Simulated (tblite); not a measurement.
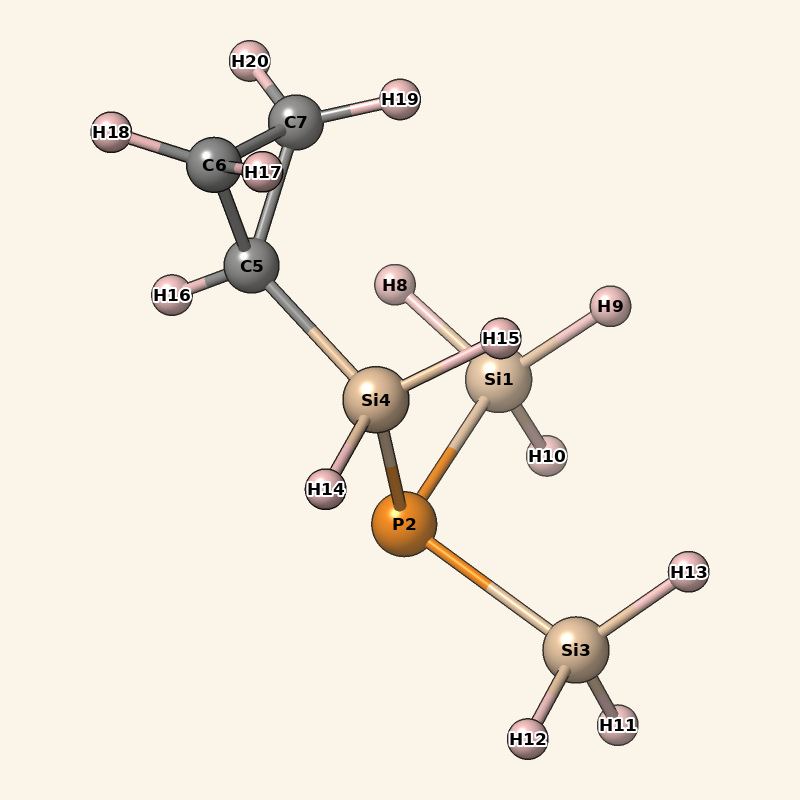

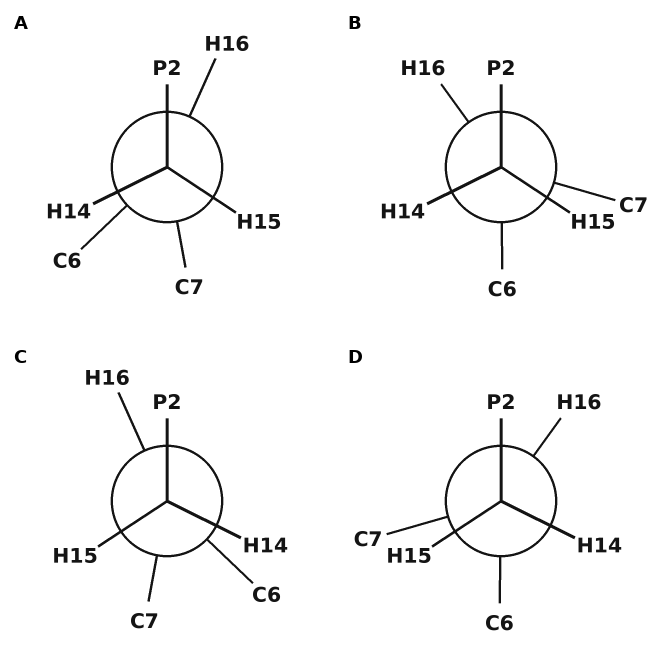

Distant atoms are faded towards the background colour. Bonds that would overlap in a projection are set slightly apart. The computed structure is the end point of a GFN2-xTB optimisation. A GFN2-xTB frequency run at this geometry shows a minimum.

### Which Newman projection shows the view along Si4–C5, with Si4 in front?

D. The torsion angle P2–Si4–C5–C6 is −179°, antiperiplanar (anti).

Time and hardware: the GFN2-xTB harmonic vibrations run behind this (20 atoms in its input) needed 1.1 s on one thread of Intel Xeon 6975P-C, with a peak memory of 0.18 GiB. The host was shared with other jobs, which can slow a run.
